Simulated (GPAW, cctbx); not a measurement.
# AgBr: does the functional change the density? PBE, LDA, revPBE and r²SCAN

AgBr (space group Fm3̄m, No. 225), a = 5.860 Å. The same cell was run with PBE, LDA, revPBE and r²SCAN in GPAW, and the bars show how far three structure factors of the conventional cell lie from those by PBE. The cell and the atoms were relaxed with PBE first. Core electrons are frozen as in free atoms, for r²SCAN as in those by PBE.

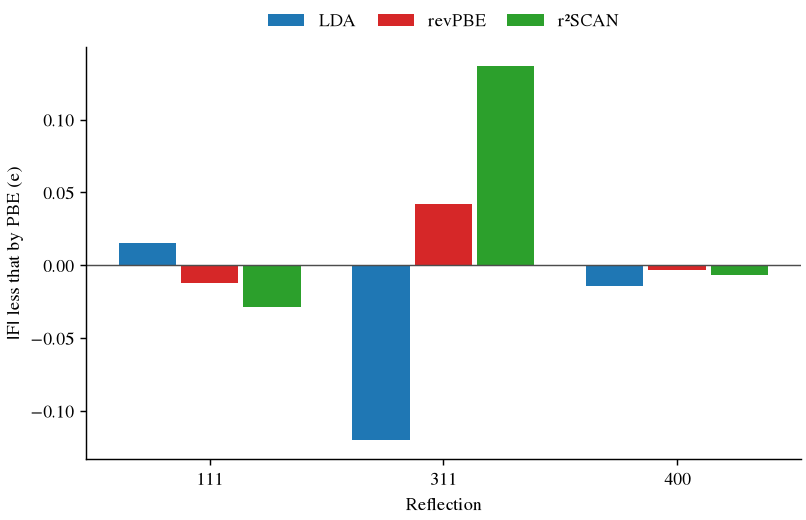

```
functional  F(111) (e)  F(311) (e)  F(400) (e)
       PBE      43.592      35.656     211.605
       LDA      43.607      35.536     211.591
    revPBE      43.580      35.698     211.602
    r²SCAN      43.563      35.793     211.598
```

The largest difference is 0.137 e, by r²SCAN on 311. For comparison, bonding itself changes |F| of 311 by 0.254 e with PBE, so the functional matters on that scale.

Values given without a source come from calculations.

What the underlying runs cost (AgBr), on shared hosts:

| program | run | level | atoms | k-mesh | cutoff | hardware | runs | wall time |
| --- | --- | --- | --- | --- | --- | --- | --- | --- |
| GPAW | SCF and density | PBE | 2 | 6×6×6 | 450 eV | 4 MPI ranks of Arm Neoverse V2 | 1 | 4.7 s |
| cctbx | structure factors | – | – | – | – | 1 thread of Arm Neoverse V2 | 4 | 0.24 to 0.3 s each |
| GPAW | SCF and density | LDA | 2 | 6×6×6 | 450 eV | 4 MPI ranks of Arm Neoverse V2 | 1 | 4.4 s |
| GPAW | SCF and density | revPBE | 2 | 6×6×6 | 450 eV | 4 MPI ranks of Arm Neoverse V2 | 1 | 4.8 s |
| GPAW | SCF and density | r2SCAN | 2 | 6×6×6 | 450 eV | 4 MPI ranks of Arm Neoverse V2 | 1 | 10 s |

Each time is that of one step. Some steps read the files of earlier runs, which need not all be listed here.
